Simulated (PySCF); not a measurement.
**C4H5F2 (charge +1): excited-state calculation**

C4H5F2, charge +1, computed with TDDFT wB97X/pcSseg-1, vertical, gas phase, core orbitals frozen in the response (PySCF 2.14.0).

The geometry comes from this level: GFN2-xTB. It belongs to a series of runs on one base structure; here: wB97X/pcSseg-1; 12 states; grid level 1.

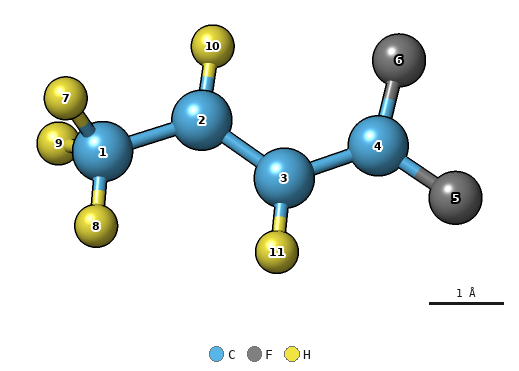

*The structure (ball-and-stick view, seen at a tilt; atoms are numbered from 1 in the order of the input).*

**Input file**
```
{"job": {"kind": "uv", "xc": "wB97X", "basis": "pcSseg-1", "nstates": 12, "ntriplets": 0, "tda": false, "grid": 1}, "charge": 1, "multiplicity": 1}
C     -1.665027     0.196022    -0.453431
C     -0.234945     0.280281    -0.404110
C      0.548119    -0.353406     0.550214
C      1.917549    -0.258143     0.556084
F      2.662322    -0.832555     1.426384
F      2.603202     0.409679    -0.305798
H     -2.095162     1.207981    -0.445384
H     -2.105845    -0.415279     0.329708
H     -1.981061    -0.156988    -1.445869
H      0.261495     0.878513    -1.164547
H      0.094779    -0.953434     1.330785
```

The first line tells a small driver script what to run in PySCF; the rest is the geometry in Å.

Machine: 1 CPU thread, shared host.

Launch command:
```bash
OMP_NUM_THREADS=1 python <driver script> task.json out
```

**The program's output**
```
final grid: 43680 points
cycle   1  E = -354.5189776246  dE =  1.527e+00  |g| = 8.283e-01  |ddm| = 2.854e+00
cycle   2  E = -354.5431963425  dE = -2.422e-02  |g| = 8.892e-01  |ddm| = 9.664e-01
cycle   3  E = -354.6675135800  dE = -1.243e-01  |g| = 9.787e-02  |ddm| = 4.298e-01
cycle   4  E = -354.6690157943  dE = -1.502e-03  |g| = 2.501e-02  |ddm| = 7.807e-02
cycle   5  E = -354.6691893330  dE = -1.735e-04  |g| = 7.131e-03  |ddm| = 4.011e-02
cycle   6  E = -354.6692071555  dE = -1.782e-05  |g| = 2.346e-03  |ddm| = 1.019e-02
cycle   7  E = -354.6692109399  dE = -3.784e-06  |g| = 9.721e-04  |ddm| = 5.324e-03
cycle   8  E = -354.6692114761  dE = -5.362e-07  |g| = 3.227e-04  |ddm| = 2.487e-03
cycle   9  E = -354.6692115355  dE = -5.938e-08  |g| = 1.479e-04  |ddm| = 6.010e-04
cycle  10  E = -354.6692115452  dE = -9.765e-09  |g| = 2.734e-05  |ddm| = 3.798e-04
cycle  11  E = -354.6692115456  dE = -3.714e-10  |g| = 1.597e-05  |ddm| = 5.007e-05
converged SCF energy = -354.6692115456

Static polarisability (au): isotropic 47.028, principal 23.903 37.761 79.420

Singlet excitations
state   eV       nm        f      main configurations
  1   5.3967    229.7   0.55481   H->L 0.98
  2   6.0818    203.9   0.00190   H-1->L 0.85, H-2->L 0.09
  3   6.9724    177.8   0.00220   H-2->L 0.86
  4   7.7484    160.0   0.00015   H-4->L 0.93
  5   8.3144    149.1   0.03144   H-3->L 0.95
  6   8.5724    144.6   0.00001   H-5->L 0.87
  7   8.8158    140.6   0.00415   H-6->L 0.84
  8   9.6167    128.9   0.06679   H->L+1 0.90
  9   9.8446    125.9   0.08486   H-7->L 0.89
 10  10.2959    120.4   0.00591   H->L+2 0.60, H->L+3 0.26
 11  10.8172    114.6   0.00019   H-8->L 0.34, H->L+3 0.27, H-1->L+1 0.12
 12  10.9474    113.3   0.00231   H->L+3 0.36, H-8->L 0.27, H->L+2 0.15
```

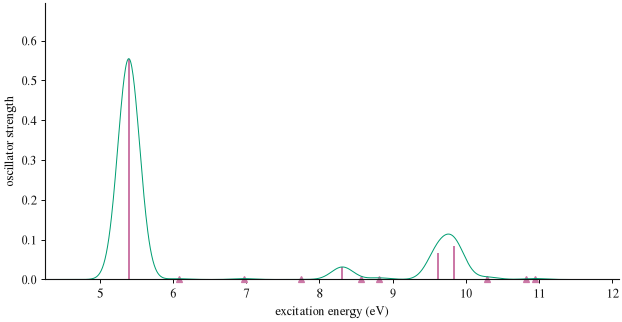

*Computed excitations as sticks (degenerate states added up, dark ones marked on the axis), with a Gaussian envelope of 0.35 eV full width at half maximum, scaled to the tallest.*

Of the 12 states the lowest lies at 5.40 eV (f = 0.555); the strongest line is at 5.40 eV, or 230 nm (f = 0.555).

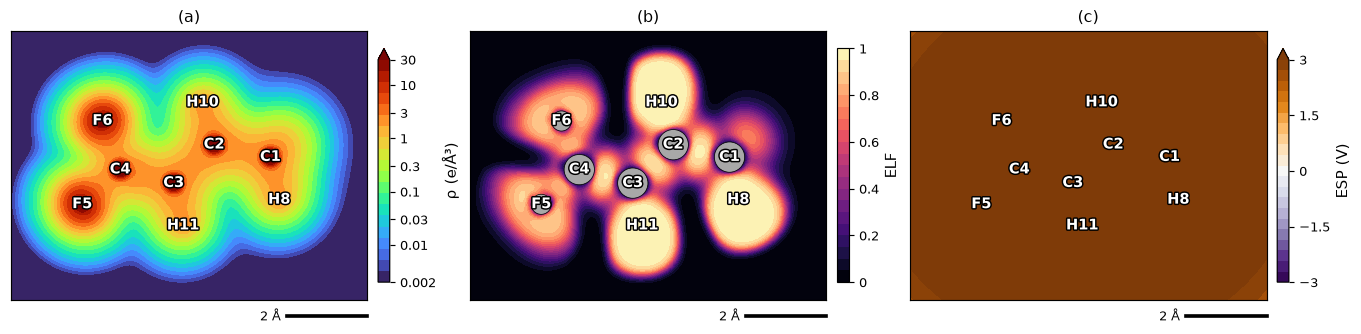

*(a) total electron density; (b) electron localisation function; (c) electrostatic potential on the plane of atoms C1, C2 and H10. Grey discs, where drawn, cover atomic cores.*

C–C (1.37 Å): ρ is about 2.2 e/Å³ halfway; the ELF peaks at about 0.95 between the atoms, as expected for localised, shared-pair bonding. The potential has no marked negative region in this plane.

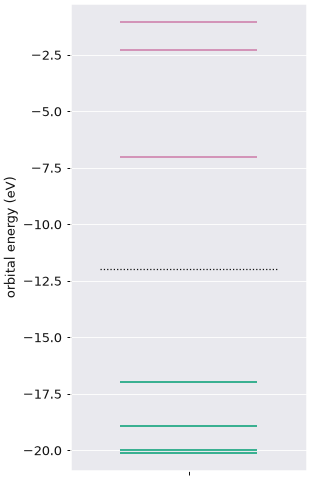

*Orbital energies near the frontier; the dotted line parts filled from empty levels, and levels within 0.02 eV of each other stand side by side.*

Highest filled −16.96 eV, lowest empty −7.02 eV, 9.94 eV apart.

**Key numbers**

```json
{"quantity": "outcome", "value": "converged"}
{"quantity": "total energy", "value": "−354.669212 hartree"}
{"quantity": "HOMO", "value": "−16.96 eV"}
{"quantity": "LUMO", "value": "−7.02 eV"}
{"quantity": "mean polarisability", "value": "47.03 a.u."}
{"quantity": "lowest excitation", "value": "5.40 eV"}
{"quantity": "wall time", "value": "9.9 s"}
{"quantity": "peak memory", "value": "0.58 GiB"}
```

**Notes**

Settings chosen away from the usual ones: wB97X/pcSseg-1; 12 states; grid level 1.

Hardware used: one thread of Intel Xeon 6975P-C. The machine was shared with other jobs.
